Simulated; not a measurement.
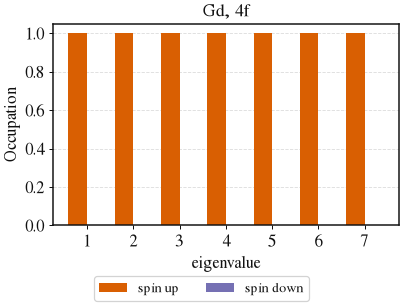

Eigenvalues of the local occupation matrix of the f shell (Löwdin-orthogonalised atomic projectors). System: Gd, space group P6_3/mmc (No. 194), 2 atoms in the cell, hcp type. DFT LDA+U, scalar-relativistic, plane waves, PAW, Ueff = 5 eV on Gd f, spin-polarised, 4×4×3 k mesh, Gaussian smearing of 0.05 eV.

Counting eigenvalues over 0.6 as filled, Gd has 7 filled f states (f⁷), 7 up and 0 down; the eigenvalues sum to 7.0.

The k mesh is coarse for this system. Spin-orbit coupling is left out, which matters for Gd. Open shells can settle in several states, and this one need not be the lowest.

Cost: the LDA+U single point behind this (2 atoms in its input) needed 1.6 s (wall time) on 4 threads of Intel Xeon 6975P-C (Granite Rapids), with a peak memory of 0.41 GiB. The host was shared, and the program was a development build.
